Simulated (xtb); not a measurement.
**Si2SbH6: geometry relaxation (part 1 of 3)**

- system: Si2SbH6, multiplicity 2
- method: GFN2-xTB (xtb 6.7.1)

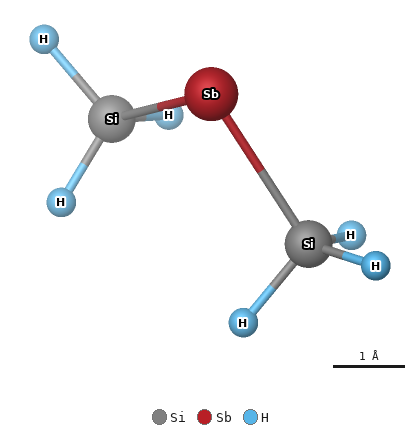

**Figure 1.** The starting structure (ball-and-stick view, seen at a tilt). Sticks mark near contacts.

**Input (mol.xyz)**
```
9

Si    -0.805600     1.218440    -1.001100
Sb     1.633390     0.512970    -0.662870
Si     0.925800    -1.259560     1.073600
H     -1.565960     0.147120    -1.494830
H     -0.932420     2.241500    -2.080580
H     -1.315010     1.742070     0.173500
H      1.925100    -1.965080     1.626170
H     -0.045490    -2.183520     0.460200
H      0.117020    -0.606660     2.094270
```

**File .CHRG**
```
0
```

**File .UHF**
```
1
```

**File xcontrol**
```
$opt
   engine=lbfgs
$end
```

Run on 1 thread of Intel Xeon @ 2.70GHz, 189 GiB of memory available, shared host.

Run as:
```bash
xtb mol.xyz -I xcontrol --gfn2 --opt normal -P 1 | tee run.log
```

**Output**
```
* xtb version 6.7.1
   ID    Z sym.   atoms
    1   14 Si     1, 3
    2   51 Sb     2
    3    1 H      4-9

           -------------------------------------------------
          |                Calculation Setup                |
           -------------------------------------------------

          program call               : xtb mol.xyz -I xcontrol --gfn2 --opt normal -P 1
          coordinate file            : mol.xyz
          omp threads                :                     1

           -------------------------------------------------
          |                 G F N 2 - x T B                 |
           -------------------------------------------------

      * Hamiltonian:
        H0-scaling (s, p, d)           1.850000    2.230000    2.230000
        zeta-weighting                 0.500000
      * Dispersion:
        s8                             2.700000
        a1                             0.520000
        a2                             5.000000
        s9                             5.000000
      * Repulsion:
        kExp                           1.500000    1.000000
        rExp                           1.000000
      * Coulomb:
        alpha                          2.000000
        third order                    shell-resolved
        anisotropic                    true
        a3                             3.000000
        a5                             4.000000
        cn-shift                       1.200000
        cn-exp                         4.000000
        max-rad                        5.000000

          ...................................................
          :                      SETUP                      :
          :.................................................:
          :  # basis functions                  36          :
          :  # atomic orbitals                  33          :
          :  # shells                           15          :
          :  # electrons                        19          :
          :  max. iterations                   250          :
          :  Hamiltonian                  GFN2-xTB          :
          :  restarted?                      false          :
          :  GBSA solvation                  false          :
          :  PC potential                    false          :
          :  electronic temp.          300.0000000     K    :
          :  accuracy                    1.0000000          :
          :  -> integral cutoff          0.2500000E+02      :
          :  -> integral neglect         0.1000000E-07      :
          :  -> SCF convergence          0.1000000E-05 Eh   :
          :  -> wf. convergence          0.1000000E-03 e    :
          :  Broyden damping             0.4000000          :
          :  net charge                          0          :
          :  unpaired electrons                  1          :
          ...................................................

 iter      E             dE          RMSdq      gap      omega  full diag
   1     -8.6518885 -0.865189E+01  0.730E+00    3.17       0.0  T
   2     -8.7145763 -0.626878E-01  0.525E+00    1.87       1.0  T
   3     -8.7792978 -0.647215E-01  0.329E+00    2.91       1.0  T
   4     -8.7813268 -0.202905E-02  0.244E+00    2.93       1.0  T
   5     -8.7855550 -0.422819E-02  0.372E-01    2.79       1.0  T
   6     -8.7859284 -0.373374E-03  0.142E-01    2.74       1.0  T
   7     -8.7859267  0.170236E-05  0.112E-01    2.74       1.0  T
   8     -8.7859351 -0.834788E-05  0.469E-02    2.76       1.0  T
   9     -8.7859395 -0.439707E-05  0.723E-03    2.75       4.6  T
  10     -8.7859395 -0.775123E-07  0.214E-03    2.75      15.5  T
  11     -8.7859395 -0.532008E-08  0.965E-04    2.75      34.5  T
  12     -8.7859395 -0.183261E-08  0.506E-04    2.75      65.8  T

   *** convergence criteria satisfied after 12 iterations ***

         #    Occupation            Energy/Eh            Energy/eV
      -------------------------------------------------------------
         1        2.0000           -0.7526521             -20.4807
       ...           ...                  ...                  ...
         4        2.0000           -0.4357551             -11.8575
         5        2.0000           -0.4343201             -11.8185
         6        2.0000           -0.4227353             -11.5032
         7        2.0000           -0.4216657             -11.4741
         8        2.0000           -0.3554563              -9.6725
         9        2.0000           -0.3440567              -9.3623
        10        1.0000           -0.3023788              -8.2281 (HOMO)
        11                         -0.2012398              -5.4760 (LUMO)
        12                         -0.1936050              -5.2683
        13                         -0.1839122              -5.0045
        14                         -0.1727565              -4.7009
        15                         -0.1592487              -4.3334
       ...                                ...                  ...
        33                          1.1868238              32.2951
      -------------------------------------------------------------
                  HL-Gap            0.1011389 Eh            2.7521 eV
             Fermi-level           -0.2875135 Eh           -7.8236 eV

 SCC (total)                   0 d,  0 h,  0 min,  0.006 sec
 SCC setup                      ...        0 min,  0.000 sec (  1.331%)
 Dispersion                     ...        0 min,  0.000 sec (  0.479%)
 classical contributions        ...        0 min,  0.000 sec (  0.230%)
 integral evaluation            ...        0 min,  0.001 sec ( 15.249%)
 iterations                     ...        0 min,  0.003 sec ( 53.469%)
 molecular gradient             ...        0 min,  0.002 sec ( 26.897%)
 printout                       ...        0 min,  0.000 sec (  2.229%)

         :::::::::::::::::::::::::::::::::::::::::::::::::::::
         ::                     SUMMARY                     ::
         :::::::::::::::::::::::::::::::::::::::::::::::::::::
         :: total energy              -8.696935794827 Eh    ::
         :: gradient norm              0.118185824812 Eh/a0 ::
         :: HOMO-LUMO gap              2.752130179314 eV    ::
         ::.................................................::
         :: SCC energy                -8.785935646870 Eh    ::
         :: -> isotropic ES            0.015428301641 Eh    ::
         :: -> anisotropic ES          0.002151744962 Eh    ::
         :: -> anisotropic XC          0.005194821127 Eh    ::
         :: -> dispersion             -0.007248655830 Eh    ::
         :: repulsion energy           0.088999852043 Eh    ::
         :: add. restraining           0.000000000000 Eh    ::
         :: total charge              -0.000000000000 e     ::
         :::::::::::::::::::::::::::::::::::::::::::::::::::::

      -----------------------------------------------------------
     |                       L-ANC optimizer                     |
      -----------------------------------------------------------
          low memory version by Sebastian Ehlert

          ...................................................
          :                      SETUP                      :
          :.................................................:
          :   energy convergence        0.5000000E-05 Eh    :
          :   grad. convergence         0.1000000E-02 Eh/a0 :
          :   optimization log               true           :
          :   writing optlog all                1     steps :
          :   Hessian reset                    20     steps :
          :   maximium step len.        1.0000000     a0    :
          :   LBFGS images                     20           :
          ...................................................
 * calculating model hessian...
Using Lindh-Hessian (1995)
 Shifting diagonal of input Hessian by    1.0427154387580231E-002
 Lowest  eigenvalues of input Hessian
    0.010000    0.010054    0.000000    0.000000    0.000000    0.000000
    0.000000    0.000000    0.010617    0.011325    0.011401    0.011750
    0.012326    0.025232    0.025883    0.034849    0.037136    0.044842
 Highest eigenvalues
    0.390405    0.402317    0.563642    0.613387    0.802454    0.869801

........................................................................
.............................. CYCLE    1 ..............................
........................................................................

 iter      E             dE          RMSdq      gap      omega  full diag
   1     -8.7766128 -0.877661E+01  0.852E-01    2.93       0.0  T
   2     -8.7766998 -0.869936E-04  0.764E-01    2.98       1.0  T
   3     -8.7767407 -0.408828E-04  0.392E-01    2.94       1.0  T
   4     -8.7767679 -0.272692E-04  0.177E-01    2.97       1.0  T
   5     -8.7768001 -0.321334E-04  0.619E-02    2.95       1.0  T
   6     -8.7768034 -0.336658E-05  0.127E-02    2.96       2.6  T
   7     -8.7768034 -0.356983E-08  0.432E-03    2.96       7.7  T
   8     -8.7768035 -0.240301E-07  0.305E-03    2.96      10.9  T
   9     -8.7768035 -0.138190E-08  0.106E-03    2.96      31.3  T
  10     -8.7768035 -0.437302E-09  0.786E-04    2.96      42.4  T
  11     -8.7768035 -0.150258E-09  0.216E-04    2.96     154.2  T
     SCC iter.                  ...        0 min,  0.003 sec
     gradient                   ...        0 min,  0.002 sec
 * total energy  :    -8.7078135 Eh     change       -0.1087770E-01 Eh
   gradient norm :     0.0247602 Eh/a0  converged?    E=F G=F D=F
   step length   :     0.2429225 a0

........................................................................
.............................. CYCLE    2 ..............................
........................................................................

 iter      E             dE          RMSdq      gap      omega  full diag
   1     -8.7652406 -0.876524E+01  0.116E+00    2.48       0.0  T
   2     -8.7653357 -0.950242E-04  0.742E-01    2.47       1.0  T
   3     -8.7652106  0.125111E-03  0.402E-01    2.44       1.0  T
   4     -8.7653522 -0.141662E-03  0.200E-01    2.45       1.0  T
   5     -8.7653526 -0.332664E-06  0.133E-01    2.45       1.0  T
   6     -8.7653642 -0.116550E-04  0.803E-02    2.46       1.0  T
   7     -8.7653684 -0.416779E-05  0.399E-02    2.46       1.0  T
   8     -8.7653688 -0.391489E-06  0.893E-03    2.46       3.7  T
   9     -8.7653688 -0.287126E-07  0.297E-03    2.46      11.2  T
  10     -8.7653688 -0.178922E-08  0.122E-03    2.46      27.3  T
  11     -8.7653688 -0.437394E-09  0.261E-04    2.46     127.8  T
  12     -8.7653688 -0.199503E-10  0.460E-05    2.46     725.3  T
     SCC iter.                  ...        0 min,  0.003 sec
     gradient                   ...        0 min,  0.002 sec
 * total energy  :    -8.7066565 Eh     change        0.1156964E-02 Eh
   gradient norm :     0.0223492 Eh/a0  converged?    E=F G=F D=F
   step length   :     0.3620799 a0

........................................................................
.............................. CYCLE    3 ..............................
........................................................................

 iter      E             dE          RMSdq      gap      omega  full diag
   1     -8.7719830 -0.877198E+01  0.662E-01    2.83       0.0  T
   2     -8.7720333 -0.502975E-04  0.445E-01    2.84       1.0  T
   3     -8.7720378 -0.444309E-05  0.133E-01    2.85       1.0  T
   4     -8.7720387 -0.910703E-06  0.536E-02    2.84       1.0  T
   5     -8.7720395 -0.774144E-06  0.745E-02    2.85       1.0  T
   6     -8.7720422 -0.271708E-05  0.343E-02    2.84       1.0  T
   7     -8.7720427 -0.541154E-06  0.213E-02    2.84       1.6  T
   8     -8.7720428 -0.105716E-06  0.299E-03    2.84      11.2  T
   9     -8.7720428 -0.152845E-08  0.169E-03    2.84      19.7  T
  10     -8.7720428 -0.586315E-09  0.721E-04    2.84      46.2  T
  11     -8.7720428 -0.139735E-09  0.115E-04    2.84     289.1  T
     SCC iter.                  ...        0 min,  0.003 sec
     gradient                   ...        0 min,  0.002 sec
 * total energy  :    -8.7089801 Eh     change       -0.2323559E-02 Eh
   gradient norm :     0.0040469 Eh/a0  converged?    E=F G=F D=F
   step length   :     0.2188537 a0

........................................................................
.............................. CYCLE    4 ..............................
........................................................................
```

Run time: the xtb run behind this (9 atoms in its input) took 0.096 s of wall time on one thread of Intel Xeon at 2.7 GHz. The machine was shared with other jobs.
